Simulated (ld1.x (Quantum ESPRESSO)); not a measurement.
**An RRKJ potential for Ir, from input to tests**

Aim: build the potential from the settings below, then test how well it stands in for the atom: other configurations, scattering, ghost states and the plane-wave cutoff that it needs.

The numbers are computed with ld1.x (Quantum ESPRESSO) 7.5 (PBEsol, scalar-relativistic, spin-unpolarised reference atom).

**1. The atom and the settings**

Typed settings, in words:

```json
{
 "element": "iridium (Ir, Z = 77)",
 "type": "norm-conserving RRKJ (Kleinman–Bylander form)",
 "frozen core": "[Xe] 4f14",
 "valence charge": "9",
 "reference configuration": "5d7 6s2 6p0",
 "partial waves": "6s (bound): rc 2.60 bohr; 6p (bound, empty): rc 3.35 bohr; 5d (bound): rc 2.05 bohr",
 "local potential": "the d channel",
 "core correction": "a·sin(br)/r model core, default radius (core density twice the valence density)"
}
```

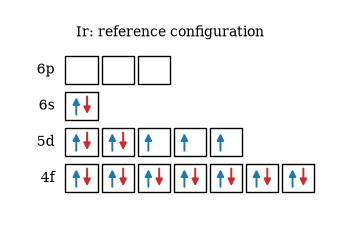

The outer shells as boxes. The arrows follow Hund's rule for the drawing; the calculation itself is spin-unpolarised.

**2. Generating the potential**

File Ir.in:

```
 &input
   title='Ir', zed=77., rel=1, dft='PBESOL', iswitch=3,
   config='[Xe] 4f14 5d7 6s2 6p0',
   nld=3, rlderiv=3.65, eminld=-3.0, emaxld=5.0, deld=0.02
 /
 &inputp
   pseudotype=2, tm=.false., rho0=0.005, lloc=2,
   nlcc=.true.,
   file_pseudopw='Ir.UPF', file_wfcaegen='ae.wfc', file_wfcncgen='nc.wfc', file_beta='beta', file_chi='chi'
 /
3
6S  1  0   2.00   0.00  2.60  2.60  0.0
6P  2  1   0.00   0.00  3.35  3.35  0.0
5D  3  2   7.00   0.00  2.05  2.05  0.0
 &test
   configts(1)='5d7 6s2 6p0'
 /
```

The run is started by

```
$ ld1.x < Ir.in > Ir.out
```

Output in Ir.out (without the banner and most projector matrices):

```text
     Program LD1 v.7.5
     --------------------------- All-electron run ----------------------------

     Ir
     scalar relativistic calculation

     atomic number is 77.00
     dft =PBESOL   lsd =0 sic =0 latt =0  beta=0.20 tr2=1.0E-14
     Exchange-correlation= PBESOL
                           (   1   4  10   8   0   0   0)
     mesh =1277 r(mesh) = 100.10249 a.u. xmin = -7.00 dx = 0.01250
     1 Ry =  13.60569312 eV, c = 137.03599908

     n l     nl                  e(Ry)          e(Ha)          e(eV)
     1 0     1S 1( 2.00)     -5594.0849     -2797.0425    -76111.4027
     2 0     2S 1( 2.00)      -978.6108      -489.3054    -13314.6788
     2 1     2P 1( 6.00)      -850.1712      -425.0856    -11567.1679
     3 0     3S 1( 2.00)      -228.8751      -114.4376     -3114.0044
     3 1     3P 1( 6.00)      -191.3276       -95.6638     -2603.1449
     4 0     4S 1( 2.00)       -48.8016       -24.4008      -663.9799
     4 1     4P 1( 6.00)       -36.4881       -18.2440      -496.4457
     3 2     3D 1(10.00)      -150.0091       -75.0045     -2040.9777
     5 0     5S 1( 2.00)        -7.2056        -3.6028       -98.0372
     5 1     5P 1( 6.00)        -4.0218        -2.0109       -54.7200
     4 2     4D 1(10.00)       -21.3754       -10.6877      -290.8272
     4 3     4F 1(14.00)        -4.5746        -2.2873       -62.2412
     5 2     5D 1( 7.00)        -0.5274        -0.2637        -7.1757
     6 0     6S 1( 2.00)        -0.4685        -0.2343        -6.3746
     6 1     6P 1( 0.00)        -0.0864        -0.0432        -1.1753

     final scf error:  1.5E-15 reached in  29 iterations

     Etot =  -35645.010091 Ry,  -17822.505046 Ha, -484975.068666 eV

     Ekin =   39636.312895 Ry,   19818.156447 Ha,  539279.509771 eV
     Encl =  -88470.956069 Ry,  -44235.478034 Ha,-1203708.678568 eV
     Eh   =   13871.630101 Ry,    6935.815050 Ha,  188733.142268 eV
     Exc  =    -681.997018 Ry,    -340.998509 Ha,   -9279.042137 eV

     normalization and overlap integrals

     s(1S/1S) =  1.000000  <r> =   0.0174  <r2> =    0.0004  r(max) =   0.0108
     s(2S/2S) =  1.000000  <r> =   0.0736  <r2> =    0.0064  r(max) =   0.0620
     s(2P/2P) =  1.000000  <r> =   0.0662  <r2> =    0.0054  r(max) =   0.0514
     s(3S/3S) =  1.000000  <r> =   0.1905  <r2> =    0.0415  r(max) =   0.1749
     s(3P/3P) =  1.000000  <r> =   0.1914  <r2> =    0.0425  r(max) =   0.1749
     s(4S/4S) =  1.000000  <r> =   0.4234  <r2> =    0.2023  r(max) =   0.3990
     s(4P/4P) =  1.000000  <r> =   0.4507  <r2> =    0.2309  r(max) =   0.4195
     s(3D/3D) =  1.000000  <r> =   0.1733  <r2> =    0.0352  r(max) =   0.1414
     s(5S/5S) =  1.000000  <r> =   0.9773  <r2> =    1.0723  r(max) =   0.8880
     s(5P/5P) =  1.000000  <r> =   1.1336  <r2> =    1.4553  r(max) =   1.0062
     s(4D/4D) =  1.000000  <r> =   0.4785  <r2> =    0.2649  r(max) =   0.4247
     s(4F/4F) =  1.000000  <r> =   0.5352  <r2> =    0.3511  r(max) =   0.3940
     s(5D/5D) =  1.000000  <r> =   1.7201  <r2> =    3.5669  r(max) =   1.3083
     s(6S/6S) =  1.000000  <r> =   2.8841  <r2> =    9.5335  r(max) =   2.3838
     s(6P/6P) =  1.000000  <r> =   4.6016  <r2> =   25.3531  r(max) =   3.4253

     ------------------------ End of All-electron run ------------------------

     --------------------- Generating NC pseudopotential ---------------------

      Generating local pot.: lloc=2, matching radius rcloc =   2.0500

      Computing core charge for nlcc:

       r > 1.20 : true rho core
       r < 1.20 : rho core = a sin(br)/r    a=  14.19  b=   2.13

      Integrated core pseudo-charge :  11.48

      Wfc   6S  rcut= 2.602  Estimated cut-off energy=        6.76 Ry
      Using 4 Bessel functions for this wfc, rho(0) = 0.005
      This function has    0 nodes for 0 < r <    2.602

      Wfc   6P  rcut= 3.341  Estimated cut-off energy=       15.52 Ry
      This function has    0 nodes for 0 < r <    3.341

     ------------------- End of pseudopotential generation -------------------

     [... the all-electron block is printed once more ...]


     Computing logarithmic derivative in   3.66916
     Computing logarithmic derivative in   3.66916
     Computing the partial wave expansion
     R is outside the sphere for l=    0 j= 0.00
     R is outside the sphere for l=    1 j= 0.00
       no projector for channel:   2

     ---------------------- Testing the pseudopotential ----------------------

     Ir
     scalar relativistic calculation

     atomic number is 77.00   valence charge is  9.00
     dft =PBESOL   lsd =0 sic =0 latt =0  beta=0.20 tr2=1.0E-14
     mesh =1277 r(mesh) = 100.10249 xmin = -7.00 dx = 0.01250

     n l     nl             e AE (Ry)        e PS (Ry)    De AE-PS (Ry)
     3 2     5D   1( 7.00)       -0.52741       -0.52741        0.00000
     1 0     6S   1( 2.00)       -0.46853       -0.46853        0.00000
     2 1     6P   1( 0.00)       -0.08638       -0.08638        0.00000

     eps = 2.7E-15  iter = 14

     Etot =  -35645.010091 Ry,  -17822.505046 Ha, -484975.068666 eV
     Etotps =   -58.656731 Ry,     -29.328366 Ha,    -798.065486 eV

     Ekin =      30.839331 Ry,      15.419666 Ha,     419.590478 eV
     Encl =    -100.049053 Ry,     -50.024527 Ha,   -1361.236712 eV
     Ehrt =      37.468762 Ry,      18.734381 Ha,     509.788479 eV
     Ecxc =     -28.005022 Ry,     -14.002511 Ha,    -381.027731 eV
     (Ecc =     -17.767412 Ry,      -8.883706 Ha,    -241.737959 eV)
     Epseu=       1.089250 Ry,       0.544625 Ha,      14.820000 eV

     ---------------------- End of pseudopotential test ----------------------
```

Run time: 2.4 s. Hardware: 1 thread of Neoverse-V2, shared host. This counts the later configuration tests of the new file too.

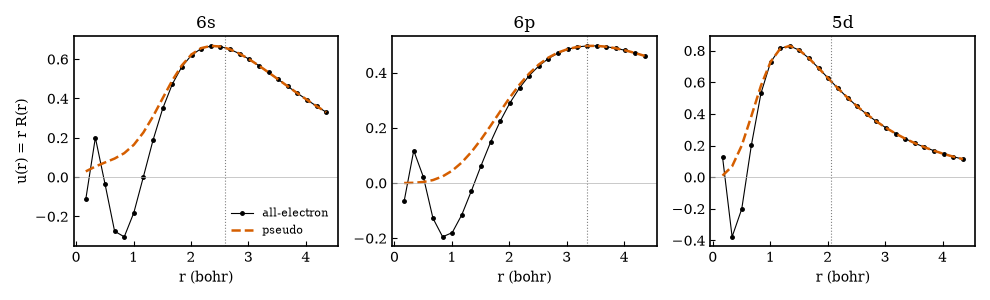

Bound waves of the atom and their pseudo partners (6s, 6p, 5d), with the matching radii dotted. The curves join 26 sampled radii, too few to resolve the innermost nodes.

[end of part 1 of 2]
